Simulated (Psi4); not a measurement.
**LiH (SMILES [LiH]) at B3LYP/cc-pVTZ**

What is the vertical singlet–triplet gap of LiH at B3LYP/cc-pVTZ? 

Program for the calculation: Psi4 1.11.

### Step 1. The system as given

LiH has 2 atoms, charge 0, and is taken as a singlet. SMILES: `[LiH]`. Geometry: the measured bond length.

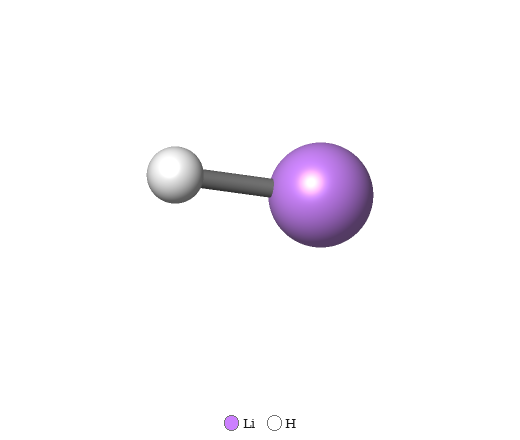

Viewed from a chosen angle; lithium purple, hydrogen white.

### Step 2. Energy and gradient at B3LYP/cc-pVTZ

Input file hli.xyz:

```xyz
2
HLi
Li     0.000000     0.000000     0.000000
H      0.000000     0.000000     1.595700
```

Input file hli.py:

```python
import psi4

psi4.set_memory('1600 MB')
psi4.set_num_threads(1)
psi4.core.set_output_file('hli.out', False)

with open('hli.xyz') as f:
    atoms = ''.join(f.readlines()[2:])
molecule = psi4.geometry('0 1\n' + atoms + 'symmetry c1\nno_reorient\nno_com')

psi4.set_options({
    'basis': 'cc-pVTZ',
    'puream': True,
    'e_convergence': 1e-09,
    'd_convergence': 1e-08,
    'scf_type': 'pk',
    'dft_radial_points': 99,
    'dft_spherical_points': 590,
})

E, wfn = psi4.gradient('b3lyp', molecule=molecule, return_wfn=True)
print('gradient / Eh bohr^-1')
print(E.np.round(6))
print(f'energy = {wfn.energy():.10f} Eh')
```

Command:

```console
$ python hli.py
```

hli.out:

```text
[...]
  Running in c1 symmetry.
[...]
  Nuclear repulsion =    0.994881012727956
[...]
  Multiplicity = 1
[...]
  Nalpha       = 2
  Nbeta        = 2
[...]
    Number of basis functions: 44
[...]
   @RKS iter   1:    -8.04121905987975   -1.53926e-01   4.44708e-03 DIIS/ADIIS
[...]
   @RKS iter   8:    -8.08714177092499   -6.37534e-12   5.12665e-09 DIIS
[...]
    Orbital Energies [Eh]
    ---------------------
    Doubly Occupied:
       1A     -2.001590     2A     -0.195032
    Virtual:
       3A     -0.050224     4A     -0.007565     5A     -0.007565
       6A      0.038491     7A      0.068265     8A      0.068265
       9A      0.071780    10A      0.124353    11A      0.146905
      12A      0.146905    13A      0.149540    14A      0.149540
      15A      0.225636    16A      0.330828    17A      0.330828
      18A      0.333685    19A      0.432070    20A      0.432070
      21A      0.444781    22A      0.448219    23A      0.448219
      24A      0.448350    25A      0.448350    26A      0.540706
[...]
  @RKS Final Energy:    -8.08714177092499
   => Energetics <=
    Nuclear Repulsion Energy =              0.9948810127279565
    One-Electron Energy =                 -12.4597997679876826
    Two-Electron Energy =                   5.1881170942583053
    DFT Exchange-Correlation Energy =      -1.8103401099235736
    Empirical Dispersion Energy =           0.0000000000000000
    VV10 Nonlocal Energy =                  0.0000000000000000
    Total Energy =                         -8.0871417709249940
[...]
 Multipole Moments:
 ------------------------------------------------------------------------------------
     Multipole            Electronic (a.u.)      Nuclear  (a.u.)        Total (a.u.)
 ------------------------------------------------------------------------------------
 L = 1.  Multiply by 2.5417464519 to convert [e a0] to [Debye]
 Dipole X            :          0.0000000            0.0000000            0.0000000
 Dipole Y            :          0.0000000            0.0000000            0.0000000
 Dipole Z            :         -5.2581992            3.0154360           -2.2427633
 Magnitude           :                                                    2.2427633
[...]
  -Total Gradient:
     Atom            X                  Y                   Z
    ------   -----------------  -----------------  -----------------
       1       -0.000000000000     0.000000000000    -0.000678444733
       2       -0.000000000000     0.000000000000     0.000678280541
[...]
```

On the terminal:

```text
gradient / Eh bohr^-1
[[-0.        0.       -0.000678]
 [-0.        0.        0.000678]]
energy = -8.0871417709 Eh
```

Run time: 5.4 s. Hardware: 1 thread of AMD EPYC 7R43 (Zen 3), shared host; peak memory 0.47 GiB.

### Step 3. The triplet

Input file calc.dat:

```
memory 1600 mb

molecule {
  0 3
  Li
  H 1 1.5957
  units angstrom
  symmetry c1
  no_reorient
  no_com
}

set {
  basis                cc-pVTZ
  reference            uks
  puream               true
  e_convergence        1e-09
  d_convergence        1e-08
  scf_type             pk
  dft_radial_points    99
  dft_spherical_points 590
  maxiter              100
}

E, wfn = gradient('b3lyp', return_wfn=True)
oeprop(wfn, 'WIBERG_LOWDIN_INDICES', 'MAYER_INDICES', 'DIPOLE')
```

Command:

```console
$ psi4 calc.dat calc.out -n 1
```

calc.out:

```text
[...]
  Running in c1 symmetry.
[...]
  Nuclear repulsion =    0.994881012727956
[...]
  Multiplicity = 3
[...]
  Nalpha       = 3
  Nbeta        = 1
[...]
    Number of basis functions: 44
[...]
   @UKS iter   1:    -7.96201527803198   -7.47224e-02   1.09904e-03 DIIS/ADIIS
[...]
   @UKS iter   7:    -7.96501344500200   -1.29683e-11   4.22214e-09 DIIS
[...]
   @S^2 Observed:                2.000013043E+00
[...]
    Orbital Energies [Eh]
    ---------------------
    Alpha Occupied:
       1A     -2.037095     2A     -0.442667     3A     -0.108560
    Alpha Virtual:
       4A     -0.038571     5A     -0.038571     6A      0.005434
       7A      0.046270     8A      0.046270     9A      0.056769
      10A      0.080241    11A      0.107905    12A      0.107905
      13A      0.124111    14A      0.124111    15A      0.191466
      16A      0.258132    17A      0.305921    18A      0.305921
      19A      0.347203    20A      0.375997    21A      0.375997
      22A      0.412281    23A      0.412281    24A      0.419364
      25A      0.419364    26A      0.513240    27A      0.532172
[...]
  @UKS Final Energy:    -7.96501344500200
   => Energetics <=
    Nuclear Repulsion Energy =              0.9948810127279565
    One-Electron Energy =                 -12.0331622454944149
    Two-Electron Energy =                   4.8271863440799008
    DFT Exchange-Correlation Energy =      -1.7539185563154414
    Empirical Dispersion Energy =           0.0000000000000000
    VV10 Nonlocal Energy =                  0.0000000000000000
    Total Energy =                         -7.9650134450019987
[...]
  -Total Gradient:
     Atom            X                  Y                   Z
    ------   -----------------  -----------------  -----------------
       1       -0.000000000000    -0.000000000000     0.029863853200
       2       -0.000000000000    -0.000000000000    -0.029863344677
[...]
 Multipole Moments:
 ------------------------------------------------------------------------------------
     Multipole            Electronic (a.u.)      Nuclear  (a.u.)        Total (a.u.)
 ------------------------------------------------------------------------------------
 L = 1.  Multiply by 2.5417464519 to convert [e a0] to [Debye]
 Dipole X            :         -0.0000000            0.0000000           -0.0000000
 Dipole Y            :         -0.0000000            0.0000000           -0.0000000
 Dipole Z            :          0.1286483            1.5004326            1.6290809
 Magnitude           :                                                    1.6290809
[...]
```

Wall time 7.8 s (1 thread of AMD EPYC 7R43 (Zen 3), shared host); peak memory 0.47 GiB.

### Step 4. Summary of results

At B3LYP/cc-pVTZ:

| quantity | value |
| --- | --- |
| singlet: total energy | -8.08714 Eh |
| singlet: dipole moment | 5.70 D |
| singlet: HOMO energy | -5.31 eV |
| singlet: LUMO energy | -1.37 eV |
| singlet: HOMO–LUMO gap | 3.94 eV |
| singlet: largest force on an atom | 0.035 eV/Å |
| triplet: total energy | -7.96501 Eh |
| triplet: dipole moment | 4.14 D |
| triplet: HOMO energy (highest over α and β) | -2.95 eV |
| triplet: ⟨S²⟩ | 2.000 |
| triplet: largest force on an atom | 1.536 eV/Å |
| vertical energy of the triplet above the singlet | 3.323 eV |

In words: At this shape the triplet lies 3.32 eV (321 kJ/mol) above the singlet.
